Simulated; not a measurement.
**P on W(110): change of the work function**

Wanted: Δφ(θ) for P/W(110), starting from the hollow site.

Main program and level: unnamed code; plane-wave DFT, PBE, built-in PAW.

### Step 1. Starting point

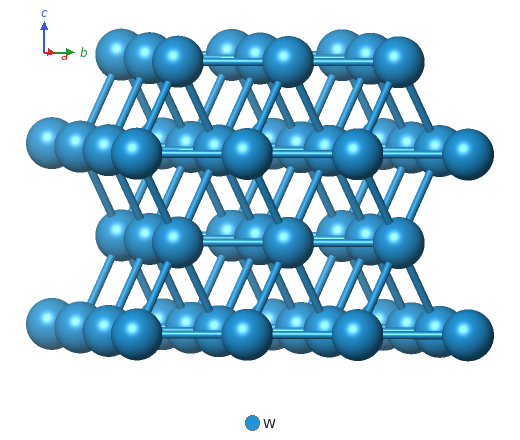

The cell as given, from the side, with the c axis up (tungsten blue). 3×3×1 cells are drawn. Some periodic images of atoms are drawn too.

The cell holds 4 atoms: 4 W. Cell: a = 2.737 Å, b = 2.737 Å, c = 24.703 Å, α = 90.0°, β = 90.0°, γ = 70.5°. Vacuum lies along c.

### Step 2. The clean slab

The bare slab comes first, as the zero from which every change is counted. The two lowest layers are held at bulk places and the upper ones relax. The dipole correction removes the false field that a one-sided slab makes across the periodic vacuum, so each face gets a flat vacuum level of its own.

input.yaml reads:

```yaml
crystal:
  lattice:
    - [2.2344574285, -1.58, 0.0]
    - [2.2344574285, 1.58, 0.0]
    - [0.0, 0.0, 24.7033722856]
  atoms:
    - { symbol: W, position: [0.0, 0.0, 0.3643227287] }
    - { symbol: W, position: [0.5, 0.5, 0.4547742429] }
    - { symbol: W, position: [0.0, 0.0, 0.5452257571] }
    - { symbol: W, position: [0.5, 0.5, 0.6356772713] }
kpoints:
  mp_grid: { grid: [12, 12, 1] }
hamiltonian:
  xc: pbe
scf:
  occupations: { method: fermi_dirac, width: 0.1 }
  convergence: { dr2_threshold: 1.0e-08 }
efield:
  axis: 3
  dipole_correction: true
  ramp_position: 0.97
  ramp_width: 0.06
relax:
  f_tol: 0.02
  max_steps: 60
  constraints: [{ sites: [0, 1] }]
output:
  write_potential: true
  write_density: true
  volumetric_format: npy
```

Run with:

```
dft run input.yaml --threads 4 --pin off --max-ram 16384MiB --backend cpu --events-out ev --progress --plain --runs-dir out
```

Numbers of over 12 decimals in the logs are rounded to 6 here.

The program printed:

```text
Engine: dft, aarch64-unknown-linux-gnu
Pseudopotentials: kind: paw
Pseudopotential: W, paw, valence charge 14, recommended cutoff 420 eV (normal), W.paw
Functional definition: PBE
  parameter kappa = 0.804
  parameter beta = 0.066725
  exchange = pbe_x(kappa = kappa, mu = beta*pi^2/3)
  correlation = pbe_c(beta = beta)
Crystal: 4 atoms, lattice volume = 174.428 Å³
Basis set: ecut = 420 eV, 3461 PW (Γ), exchange–correlation on 40×40×360 points (8 copies of the dense FFT grid, shifted against one another)
Bands: 34, of which v1, the nominal top of the filled ones, is band 28 counted from 1 (27 counted from 0)
Symmetry: 4 space group operations
k-points: 43 of 144
Non-local potential: W, projectors of the file, l = 0: 3, l = 1: 2, l = 2: 2, l = 3: 1
PAW form: soft (Blöchl's): semilocal exchange-correlation on the pseudo side does not see the compensation charge
PAW one-centre angular grid: W, 590 points (default); XC on 64 Gauss nodes
Initial density: superposition of atomic densities (neutral atoms: chi_scale 0, normalization atom), corrected by the library's trained network
Initial wavefunctions: pseudopotential atomic-orbital guess
Functional: x = pbe(κ = 0.804, μ = 0.219515), c = pbe(β = 0.066725)
SCF iter   1: F=—  HF=-41536.547941 eV  |F-HF|=—  |Δ(HF+E_count)|=         —  Δρ=9.69e-3  dr2=1.99e0  ethr=1.77e-3  p=0.000 e·Å  D=4.83e-14 V/Å  ΔV_dip=-0.00 eV  dr2_dipole=2.75e-7  V_vac-E_F(+/−)=5.06/5.06 eV  ⟨swp⟩=7.9  Hψ=15776  notcnv=0  defer=16
efield: sawtooth ramp at fractional position 0.9700 (set: `efield.ramp_position`, or a place that a band, a saddle search or an elastic batch's reference lends), width 0.0600; the density the first Hamiltonian is built on has a dipole p = 0.000 e·Å; the dipole correction subtracts the counter field D = 4.83e-14 V/Å, which shifts the + side's vacuum level by -0.00 eV against the − side's; the planar-averaged density in the ramp window peaks in size at 1.1e-5 e/Å³
automatic band count: the SCF goes on with 40 bands, as 34 were too few: the levels above may hold too much charge
preconditioner: auto → LDOS  [metal: Δε(μ)=0.044 eV  Ē_g=6.098 eV  σ=0.100 eV  W_gap=0.11  n_scr=16 (ndim 8)  ℏωp=13.8 eV  f_vac=0.562  D(μ)=3.18/eV (n_scr^D=14)  β→1.0]
SCF iter   2: F=—  HF=-41536.463453 eV  |F-HF|=—  |Δ(HF+E_count)|=   8.45e-2  Δρ=3.80e-3  dr2=1.53e-1  ethr=1.77e-3  p=-0.000 e·Å  D=-1.41e-5 V/Å  ΔV_dip=0.00 eV  dr2_dipole=9.41e-8  V_vac-E_F(+/−)=4.91/4.91 eV  ⟨swp⟩=2.0  Hψ=2409  notcnv=0  defer=46
SCF iter   3: F=—  HF=-41536.454051 eV  |F-HF|=—  |Δ(HF+E_count)|=   9.40e-3  Δρ=7.33e-4  dr2=4.77e-3  ethr=2.73e-4  p=-0.000 e·Å  D=-5.84e-6 V/Å  ΔV_dip=0.00 eV  dr2_dipole=2.39e-8  V_vac-E_F(+/−)=4.90/4.90 eV  ⟨swp⟩=1.9  Hψ=2195  notcnv=0  defer=48
SCF iter   4: F=—  HF=-41536.453642 eV  |F-HF|=—  |Δ(HF+E_count)|=   4.09e-4  Δρ=2.26e-4  dr2=2.83e-4  ethr=8.51e-6  p=-0.000 e·Å  D=-2.80e-6 V/Å  ΔV_dip=0.00 eV  dr2_dipole=3.72e-9  V_vac-E_F(+/−)=4.90/4.90 eV  ⟨swp⟩=2.2  Hψ=2210  notcnv=0  defer=48
SCF iter   5: F=—  HF=-41536.453616 eV  |F-HF|=—  |Δ(HF+E_count)|=   2.57e-5  Δρ=8.21e-5  dr2=9.88e-6  ethr=5.05e-7  p=-0.000 e·Å  D=-1.58e-6 V/Å  ΔV_dip=0.00 eV  dr2_dipole=4.44e-10  V_vac-E_F(+/−)=4.90/4.90 eV  ⟨swp⟩=2.8  Hψ=2489  notcnv=0  defer=48
SCF iter   6: F=—  HF=-41536.453677 eV  |F-HF|=—  |Δ(HF+E_count)|=   6.09e-5  Δρ=1.85e-5  dr2=1.78e-6  ethr=1.76e-8  p=-0.000 e·Å  D=-3.96e-7 V/Å  ΔV_dip=0.00 eV  dr2_dipole=1.10e-14  V_vac-E_F(+/−)=4.90/4.90 eV  ⟨swp⟩=3.0  Hψ=2816  notcnv=0  defer=46
SCF iter   7: F=—  HF=-41536.453677 eV  |F-HF|=—  |Δ(HF+E_count)|=   1.78e-7  Δρ=5.89e-6  dr2=9.96e-8  ethr=3.18e-9  p=-0.000 e·Å  D=-1.01e-7 V/Å  ΔV_dip=0.00 eV  dr2_dipole=1.15e-12  V_vac-E_F(+/−)=4.90/4.90 eV  ⟨swp⟩=2.1  Hψ=2209  notcnv=0  defer=46
SCF iter   8: F=—  HF=-41536.453677 eV  |F-HF|=—  |Δ(HF+E_count)|=   1.72e-7  Δρ=2.09e-6  dr2=1.13e-8  ethr=1.79e-11  p=-0.000 e·Å  D=-5.65e-8 V/Å  ΔV_dip=0.00 eV  dr2_dipole=6.97e-14  V_vac-E_F(+/−)=4.90/4.90 eV  ⟨swp⟩=12.3  Hψ=12536  notcnv=0
SCF iter   9: F=-41536.453677 eV  HF=-41536.453677 eV  |F-HF|=2.90e-9  |Δ(HF+E_count)|=   2.45e-9  Δρ=6.34e-7  dr2=1.02e-9  ethr=1.79e-11  p=-0.000 e·Å  D=-1.55e-8 V/Å  ΔV_dip=0.00 eV  dr2_dipole=4.30e-15  V_vac-E_F(+/−)=4.90/4.90 eV  ⟨swp⟩=10.8  Hψ=10717  notcnv=0
SCF 1 converged in 9 iterations: F = -41536.453677 eV  dr2 = 1.02e-9
  greatest PAW one-centre occupation: 1.000 electrons in one spin orbital (limit 2), on the W atom at site 0 (counted from 0), in its partial waves of l = 0
relax step   1: F+E_penalty+E_count = -41536.45367728 eV  Δ(F+E_penalty+E_count) = +0.000e0 eV  max|allowed force component| = 6.535e-1 eV/Å  Δτ_max = 0.0000 Å  (9 SCF iters, accepted)
Bands: 40, of which v1, the nominal top of the filled ones, is band 28 counted from 1 (27 counted from 0)
Initial density: handed on by an earlier stage of this run
Initial wavefunctions: those handed on with the density
iter 1 solved again at ethr=9.58e-4 eV; its pass at ethr=3.10e-3 eV (dr2=5.36e-1 eV) is discarded
SCF iter   1: F=—  HF=-41536.451060 eV  |F-HF|=—  |Δ(HF+E_count)|=         —  Δρ=7.55e-3  dr2=5.51e-1  ethr=9.58e-4  p=-0.000 e·Å  D=-4.98e-7 V/Å  ΔV_dip=0.00 eV  dr2_dipole=8.25e-2  V_vac-E_F(+/−)=4.92/4.92 eV  ⟨swp⟩=1.6  Hψ=6453  notcnv=0  defer=49
efield: sawtooth ramp at fractional position 0.9700 (set: `efield.ramp_position`, or a place that a band, a saddle search or an elastic batch's reference lends), width 0.0600; the density the first Hamiltonian is built on has a dipole p = -0.000 e·Å; the dipole correction subtracts the counter field D = -4.98e-7 V/Å, which shifts the + side's vacuum level by +0.00 eV against the − side's; the planar-averaged density in the ramp window peaks in size at 4.2e-6 e/Å³
preconditioner: auto → LDOS  [metal: Δε(μ)=0.008 eV  Ē_g=6.108 eV  σ=0.100 eV  W_gap=0.02  n_scr=16 (ndim 8)  ℏωp=13.8 eV  f_vac=0.561  D(μ)=3.03/eV (n_scr^D=12)  β→1.0]
SCF iter   2: F=—  HF=-41536.439067 eV  |F-HF|=—  |Δ(HF+E_count)|=   1.20e-2  Δρ=5.12e-3  dr2=1.98e-1  ethr=9.58e-4  p=0.007 e·Å  D=7.37e-3 V/Å  ΔV_dip=-0.18 eV  dr2_dipole=2.51e-3  V_vac-E_F(+/−)=4.72/4.90 eV  ⟨swp⟩=2.7  Hψ=2768  notcnv=0  defer=49
SCF iter   3: F=—  HF=-41536.411540 eV  |F-HF|=—  |Δ(HF+E_count)|=   2.75e-2  Δρ=1.14e-3  dr2=8.39e-3  ethr=3.53e-4  p=0.005 e·Å  D=5.11e-3 V/Å  ΔV_dip=-0.13 eV  dr2_dipole=6.86e-5  V_vac-E_F(+/−)=4.79/4.91 eV  ⟨swp⟩=2.4  Hψ=2949  notcnv=0  defer=49
[...]
SCF iter   4: F=—  HF=-41536.466247 eV  |F-HF|=—  |Δ(HF+E_count)|=   1.02e-3  Δρ=1.79e-4  dr2=1.18e-4  ethr=9.14e-6  p=0.004 e·Å  D=3.68e-3 V/Å  ΔV_dip=-0.09 eV  dr2_dipole=5.74e-7  V_vac-E_F(+/−)=4.81/4.90 eV  ⟨swp⟩=2.5  Hψ=2483  notcnv=0  defer=49
SCF iter   5: F=—  HF=-41536.466260 eV  |F-HF|=—  |Δ(HF+E_count)|=   1.35e-5  Δρ=5.43e-5  dr2=8.97e-6  ethr=2.11e-7  p=0.003 e·Å  D=3.19e-3 V/Å  ΔV_dip=-0.08 eV  dr2_dipole=8.65e-7  V_vac-E_F(+/−)=4.82/4.90 eV  ⟨swp⟩=2.2  Hψ=2723  notcnv=0  defer=49
SCF iter   6: F=—  HF=-41536.466316 eV  |F-HF|=—  |Δ(HF+E_count)|=   5.58e-5  Δρ=1.68e-5  dr2=2.41e-6  ethr=1.60e-8  p=0.003 e·Å  D=2.93e-3 V/Å  ΔV_dip=-0.07 eV  dr2_dipole=2.53e-8  V_vac-E_F(+/−)=4.83/4.90 eV  ⟨swp⟩=2.8  Hψ=3011  notcnv=0  defer=49
SCF iter   7: F=—  HF=-41536.466316 eV  |F-HF|=—  |Δ(HF+E_count)|=   9.87e-8  Δρ=6.68e-6  dr2=1.22e-7  ethr=4.30e-9  p=0.003 e·Å  D=2.81e-3 V/Å  ΔV_dip=-0.07 eV  dr2_dipole=1.60e-9  V_vac-E_F(+/−)=4.83/4.90 eV  ⟨swp⟩=2.0  Hψ=2145  notcnv=0  defer=49
SCF iter   8: F=—  HF=-41536.466316 eV  |F-HF|=—  |Δ(HF+E_count)|=   1.35e-7  Δρ=2.67e-6  dr2=2.96e-8  ethr=2.18e-10  p=0.003 e·Å  D=2.77e-3 V/Å  ΔV_dip=-0.07 eV  dr2_dipole=8.00e-10  V_vac-E_F(+/−)=4.83/4.90 eV  ⟨swp⟩=3.0  Hψ=3071  notcnv=0  defer=49
SCF iter   9: F=-41536.466316 eV  HF=-41536.466316 eV  |F-HF|=3.74e-9  |Δ(HF+E_count)|=   1.98e-8  Δρ=7.34e-7  dr2=1.32e-9  ethr=1.79e-11  p=0.003 e·Å  D=2.76e-3 V/Å  ΔV_dip=-0.07 eV  dr2_dipole=5.96e-13  V_vac-E_F(+/−)=4.83/4.90 eV  ⟨swp⟩=11.1  Hψ=11214  notcnv=0
SCF 3 converged in 9 iterations: F = -41536.466316 eV  dr2 = 1.32e-9
relax step   3: F+E_penalty+E_count = -41536.46631625 eV  Δ(F+E_penalty+E_count) = -1.264e-2 eV  max|allowed force component| = 9.000e-2 eV/Å  Δτ_max = 0.0345 Å  (9 SCF iters, accepted)
SCF iter   1: F=—  HF=-41536.467006 eV  |F-HF|=—  |Δ(HF+E_count)|=         —  Δρ=7.95e-4  dr2=4.51e-3  ethr=1.73e-4  p=0.003 e·Å  D=2.76e-3 V/Å  ΔV_dip=-0.07 eV  dr2_dipole=5.29e-4  V_vac-E_F(+/−)=4.83/4.90 eV  ⟨swp⟩=2.1  Hψ=2956  notcnv=0  defer=49
efield: sawtooth ramp at fractional position 0.9700 (set: `efield.ramp_position`, or a place that a band, a saddle search or an elastic batch's reference lends), width 0.0600; the density the first Hamiltonian is built on has a dipole p = 0.003 e·Å; the dipole correction subtracts the counter field D = 2.76e-3 V/Å, which shifts the + side's vacuum level by -0.07 eV against the − side's; the planar-averaged density in the ramp window peaks in size at 2.5e-6 e/Å³
preconditioner: auto → LDOS  [metal: Δε(μ)=0.042 eV  Ē_g=6.069 eV  σ=0.100 eV  W_gap=0.10  n_scr=16 (ndim 8)  ℏωp=13.8 eV  f_vac=0.561  D(μ)=3.08/eV (n_scr^D=14)  β→1.0]
SCF iter   2: F=—  HF=-41536.466782 eV  |F-HF|=—  |Δ(HF+E_count)|=   2.25e-4  Δρ=3.58e-4  dr2=1.22e-3  ethr=8.05e-6  p=0.002 e·Å  D=2.05e-3 V/Å  ΔV_dip=-0.05 eV  dr2_dipole=4.65e-5  V_vac-E_F(+/−)=4.85/4.90 eV  ⟨swp⟩=2.0  Hψ=2582  notcnv=0  defer=49
SCF iter   3: F=—  HF=-41536.466693 eV  |F-HF|=—  |Δ(HF+E_count)|=   8.84e-5  Δρ=1.37e-4  dr2=1.44e-4  ethr=2.17e-6  p=0.002 e·Å  D=2.31e-3 V/Å  ΔV_dip=-0.06 eV  dr2_dipole=1.26e-5  V_vac-E_F(+/−)=4.84/4.90 eV  ⟨swp⟩=2.0  Hψ=2277  notcnv=0  defer=49
SCF iter   4: F=—  HF=-41536.466668 eV  |F-HF|=—  |Δ(HF+E_count)|=   2.55e-5  Δρ=3.26e-5  dr2=6.82e-6  ethr=2.57e-7  p=0.002 e·Å  D=2.20e-3 V/Å  ΔV_dip=-0.05 eV  dr2_dipole=8.20e-7  V_vac-E_F(+/−)=4.84/4.90 eV  ⟨swp⟩=3.4  Hψ=3097  notcnv=0  defer=49
SCF iter   5: F=—  HF=-41536.466723 eV  |F-HF|=—  |Δ(HF+E_count)|=   5.51e-5  Δρ=1.10e-5  dr2=2.53e-7  ethr=1.22e-8  p=0.002 e·Å  D=2.19e-3 V/Å  ΔV_dip=-0.05 eV  dr2_dipole=5.43e-9  V_vac-E_F(+/−)=4.84/4.90 eV  ⟨swp⟩=2.5  Hψ=2375  notcnv=0  defer=49
SCF iter   6: F=—  HF=-41536.466723 eV  |F-HF|=—  |Δ(HF+E_count)|=   2.64e-7  Δρ=4.53e-6  dr2=3.51e-8  ethr=4.52e-10  p=0.002 e·Å  D=2.20e-3 V/Å  ΔV_dip=-0.05 eV  dr2_dipole=1.68e-10  V_vac-E_F(+/−)=4.84/4.90 eV  ⟨swp⟩=2.8  Hψ=3016  notcnv=0  defer=49
SCF iter   7: F=-41536.466723 eV  HF=-41536.466723 eV  |F-HF|=5.69e-9  |Δ(HF+E_count)|=   7.88e-8  Δρ=1.73e-6  dr2=9.35e-9  ethr=1.79e-11  p=0.002 e·Å  D=2.20e-3 V/Å  ΔV_dip=-0.05 eV  dr2_dipole=1.03e-12  V_vac-E_F(+/−)=4.84/4.90 eV  ⟨swp⟩=11.5  Hψ=11409  notcnv=0
SCF 4 converged in 7 iterations: F = -41536.466723 eV  dr2 = 9.35e-9
relax step   4: F+E_penalty+E_count = -41536.46672319 eV  Δ(F+E_penalty+E_count) = -4.069e-4 eV  max|allowed force component| = 1.129e-2 eV/Å  Δτ_max = 0.0139 Å  (7 SCF iters, accepted)
NSCF: frozen V_eff on 43 k-points
the band table was solved once a step of the walk had ended and its energy, with any forces and stress, was formed, with the checks that follow a solve (9071 applications of the Hamiltonian). They found nothing against the state; the energy, forces and stress were not computed again (output.eigenvalues in the input reference)
WARN: The output density's exchange-correlation potential varies sharply where the density is thin. Do not read a vacuum level from v_tot or v_xc, or from such a field of the output density. On a cell that repeats whose density bears no net charge and no dipole along the vacuum's axis use v_es (v_loc + v_h of the components); under efield.dipole_correction with no amplitude use v_es + v_field, which holds any externa [...]
SCF converged after 7 iterations
Free energy (F): -41536.466723 eV
Harris-Foulkes:  -41536.466723 eV  (|F-HF|=5.69e-9)
Internal energy: -41536.366955 eV  (E = F + TS)
E sigma→0 (E₀):  -41536.416839 eV
Entropy (-TS):   -0.099768 eV (-24.942 meV/atom)
Fermi energy:    5.203880 eV
Dipole field:    D = 0.002197 V/Å  (p = 0.002118 e·Å, saw-weighted, corrected)
Work function:   Φ+ = 4.8447 eV   Φ− = 4.8989 eV
Levels:          The Fermi level and band energies are counted from a zero that moves with the ramp; work functions are not
--- Per-component energies (eV) ---
  E_band       = -1291.057248
  E_kinetic    = 1792.505388
  E_local      = -71121.558076  (includes V_loc(G=0)·N_el)
  E_nonlocal   = 4.576205
  E_hartree    = 34741.224890
  E_xc         = -1063.352008
  E_vxc        = -949.335306  (∫ρ·V_xc dr)
  E_paw        = -34249.938995  (= ΣΔE_a)
  E_vpaw       = -499.704010  (= ΣTr[D̂ρ^β])
  E_aug_tail   = -0.000235  (compensation charges beyond the density's cutoff)
  E_efield     = 0.000002  (sawtooth field / dipole correction)
  E_vefield    = -0.001025  (∫n·V_field dr)
  E_ewald      = 28360.175874
  E_smearing   = -0.099768  (= −TS)
  E_closure    = -0.000000  (closes the sum)
  Σ components = -41536.466723   (vs F -41536.466723, Δ=0.00e0)
--- Forces (eV/Å), atoms counted from 1 ---
  atom   1  W      0.00000000     0.00000000     0.36117714
  atom   2  W      0.00000000    -0.00000000    -0.34159757
  atom   3  W      0.00000000    -0.00000000    -0.00830034
  atom   4  W      0.00000000    -0.00000000    -0.01129449
  max |Σ_I F_I| component: 1.53e-5 eV/Å
--- Band table (eV; the first three rows and the last of 43) ---
  k-point 0: bands = [... 24 lower, 3.7540, 3.7892, 3.9762, 4.5401, 4.8127, 5.7605, 6.0199, 6.9297, ... 8 higher]
  k-point 1: bands = [... 24 lower, 3.5720, 3.7614, 4.1231, 4.4811, 4.8136, 5.3411, 6.2452, 6.7515, ... 8 higher]
  k-point 2: bands = [... 24 lower, 3.3977, 3.5331, 3.9616, 4.3822, 4.9156, 5.2947, 6.6226, 6.6532, ... 8 higher]
  k-point 42: bands = [... 24 lower, 3.7933, 5.7375, 5.8442, 6.2645, 6.3571, 6.8712, 7.2505, 8.8378, ... 8 higher]
--- Relaxed structure (4 steps of the walk, 3 accepted, 0 SCFs on fresh bases) ---
  F+E_penalty+E_count = -41536.46672319 eV   max|allowed force component| = 1.129e-2 eV/Å
  atoms:
    - { symbol: W, position: [0.0, 0.0, 0.3643227287] }
    - { symbol: W, position: [0.5, 0.5, 0.4547742429] }
    - { symbol: W, position: [-6.653931166577865e-19, 6.653931166577865e-19, 0.546759] }
    - { symbol: W, position: [0.5, 0.5, 0.635499] }
```

The job ended after 27 s (4 threads of Arm Neoverse V1, shared host; peak memory 0.59 GiB).

Step by step:

| step | energy less that of the first step (eV) | largest force component (eV/Å) |
| --- | --- | --- |
| 1 | 0.0000 | 0.6535 |
| 2 | 0.0440 | 1.3654 |
| 3 | -0.0126 | 0.0900 |
| 4 | -0.0130 | 0.0113 |

Relaxation step 2 was tried and not accepted.

The run keeps the 4 symmetry operations that it works with, so distortions that break them were not tested.

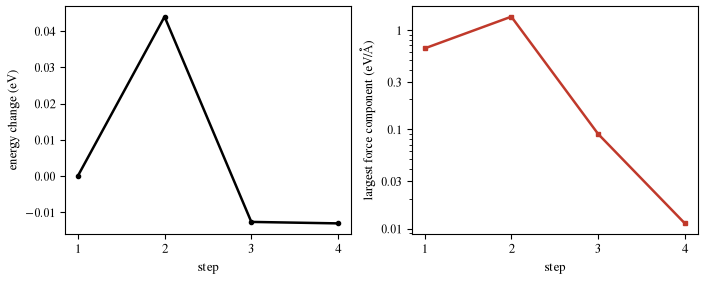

Energy and largest force along the relaxation.

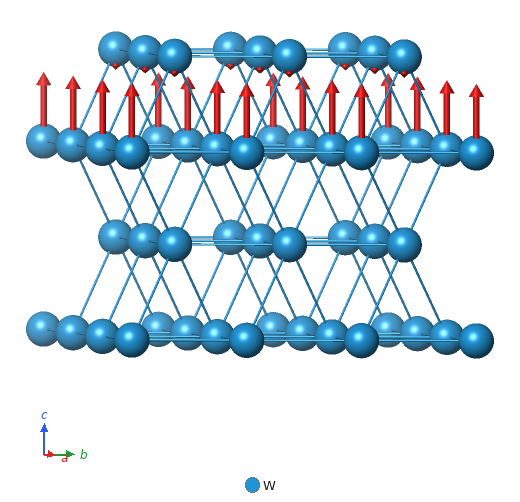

Displacements in the relaxation, exaggerated; the longest in the cell stands for 0.04 Å. 3×3×1 cells are drawn. Some periodic images of atoms are drawn too.

The atoms that moved most (Å):

| atom | dx | dy | dz | length |
| --- | --- | --- | --- | --- |
| W3 | 0.000 | 0.000 | 0.038 | 0.038 |

Final coordinates:

```xyz
4
Lattice="2.2345 -1.5800 0.0000 2.2345 1.5800 0.0000 0.0000 0.0000 24.7034" Properties=species:S:1:pos:R:3
W     0.0000    0.0000    9.0000
W     2.2345    0.0000   11.2345
W     0.0000    0.0000   13.5068
W     2.2345    0.0000   15.6990
```

Numbers from this step:

| Property | Result |
| --- | --- |
| energy at zero smearing | -41536.4168 eV |
| work function, upper face | 4.845 eV |
| work function, lower face | 4.899 eV |
| dipole along the normal | 0.002118 e·Å |
| step between the vacuum levels | -0.05428 eV |

Running mean over 2.234 Å of the planar mean; the ramp of the sawtooth is left out. The electron's electrostatic potential energy less the Fermi level by z:

| z (Å) | electron's electrostatic potential energy less the Fermi level (eV) |
| --- | --- |
| 4 | 4.90 |
| 5 | 4.89 |
| 6 | 4.75 |
| 7 | 3.30 |
| 8 | -5.75 |
| 9 | -12.2 |
| 10 | -12.6 |
| 11 | -12.7 |
| 12 | -12.5 |
| 13 | -12.6 |
| 14 | -13.0 |
| 15 | -12.9 |
| 16 | -11.5 |
| 17 | -2.27 |
| 18 | 4.06 |
| 19 | 4.78 |
| 20 | 4.84 |
| 21 | 4.84 |

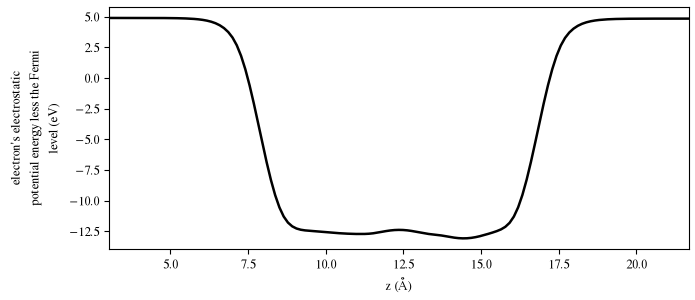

Electron's electrostatic potential energy less the Fermi level against z.

The relaxation took 4 steps and lowered the energy by 0.013 eV; the largest force on the free atoms ends at 0.011 eV/Å.

The work function of the upper face is 4.84 eV.

[end of part 1 of 4]

[Logs are printed without paths, hosts, clocks, repeated set-up lines and the standing remarks that a program may print on its own settings, such as how far it seeks lower states.]

[Hosts, paths, dates, database ids (printed as entryN), source tags and the programs' standing remarks are cut or masked in the printed files.]

[Maps of the electrostatic potential energy from the program leave out the sawtooth potential of an applied field or a dipole correction, so their vacuum need not be flat; planar profiles and work functions include it.]
